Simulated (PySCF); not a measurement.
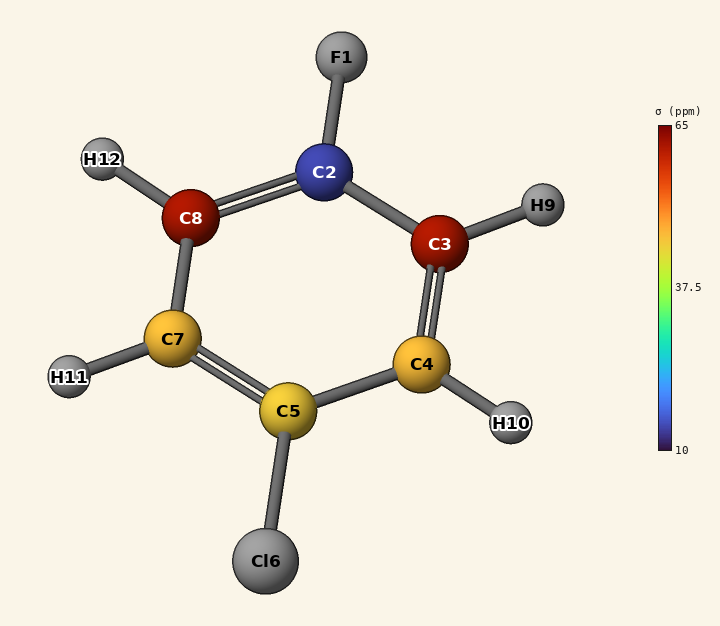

Atoms are coloured by their isotropic NMR shieldings (C only, the others grey). Computed geometry: PBE0-D3(BJ)/def2-SVP optimisation. No frequency run is at hand to confirm it as a minimum. Method: GIAO ωB97X-D/pcSseg-1 NMR shielding, non-relativistic, IEF-PCM chloroform (PySCF 2.14.0).

### Which C atom is the most shielded (lowest chemical shift)?

C3, C8 (61.1 to 61.2 ppm).

### Which C atom is the least shielded (highest chemical shift)?

C2 (14.2 ppm).

### How wide is the range of C shifts?

47.0 ppm.

Give the isotropic NMR shieldings of the C atoms atom by atom.

```json
{"atom": "C2", "σ (ppm)": "14.2"}
{"atom": "C3", "σ (ppm)": "61.1"}
{"atom": "C4", "σ (ppm)": "46.3"}
{"atom": "C5", "σ (ppm)": "45.0"}
{"atom": "C7", "σ (ppm)": "46.2"}
{"atom": "C8", "σ (ppm)": "61.2"}
```

The wB97X-D/pcSseg-1 NMR shielding run behind this (12 atoms in its input) took 22 s (wall time) on one thread (processor not recorded).
